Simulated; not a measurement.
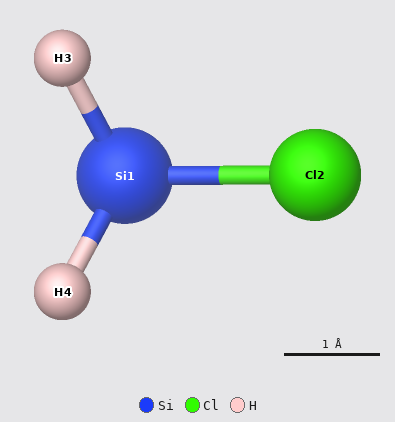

Fig. 1: The structure (ball-and-stick view, seen on its broad side; atoms are numbered from 1 in the order of the input).

Run report: SiH$_{2}$Cl, single-point calculation

SiH$_{2}$Cl, multiplicity 2, computed with MP2/def2-TZVP, UHF.

The geometry was optimised with B3LYP/def2-SVP.

**The input**
```yaml
crystal:
  periodic: [false, false, false]
  atoms:
    - {symbol: Si, position_ang: [0.585028, -0.957912, 0.332736]}
    - {symbol: Cl, position_ang: [2.449378, -0.233277, 0.911789]}
    - {symbol: H, position_ang: [-0.063606, -1.620380, 1.505628]}
    - {symbol: H, position_ang: [0.769600, -1.933831, -0.784754]}
basis:
  gaussian:
    orbitals: def2-TZVP
magnetization:
  spin_polarized: true
  initial_magnetization: 1
correlation:
  method: mp2
  frozen_orbitals: {Cl: 5, H: 0, Si: 5}
```

Run on 1 thread of Arm Neoverse V2, 24 GiB of memory available, shared host.

Run as:
```bash
dft run in.yaml --threads 1 --pin off --max-ram 3480MiB --events-out events.jsonl --progress --plain --runs-dir runs
```

**The program's output**
```
Functional definition: HF
  name "HF"
  exchange = exact_x
  correlation = 0
531 factors; integrals over basis functions are off by at most 9.2e-4 eV
mean field evaluation 1: about -20397.3350 eV, gradient 9.3e0 eV
mean field evaluation 2: about -20397.3453 eV, gradient 9.3e0 eV
mean field evaluation 4: about -20398.2964 eV, gradient 1.7e0 eV
mean field evaluation 8: about -20398.3414 eV, gradient 1.1e-3 eV
mean field -20398.34140235 eV, -749.6252200440 hartree, gradient 2.4e-6 eV, S^2 0.754360; 0 other end points of the search recorded, 0 dependent functions left out
10 core orbitals not correlated: weight in the atoms' cores, before any rotation towards them, 1.000 or more for the frozen orbitals, at most 0.000 for the correlated occupied ones
reference -20398.34140235 eV, -749.6252200440 hartree; 7, 6 occupied and 69, 70 virtual orbitals, 531 factors
second order -7.71949208 eV of doubles, -0.00000000 eV of singles
Total energy: -20406.06089443 eV, -749.9089061453 hartree
```

**Results in brief**

- outcome: converged
- total energy: −749.908906 hartree
- SCF energy: −749.625220 hartree
- MP2 energy: −749.908906 hartree
- correlation energy: −0.283686 hartree
- basis functions: 86
- ⟨S²⟩: 0.754
- SCF solution under orbital rotations: stable
- wall time: 0.7 s
- peak memory: 0.12 GiB
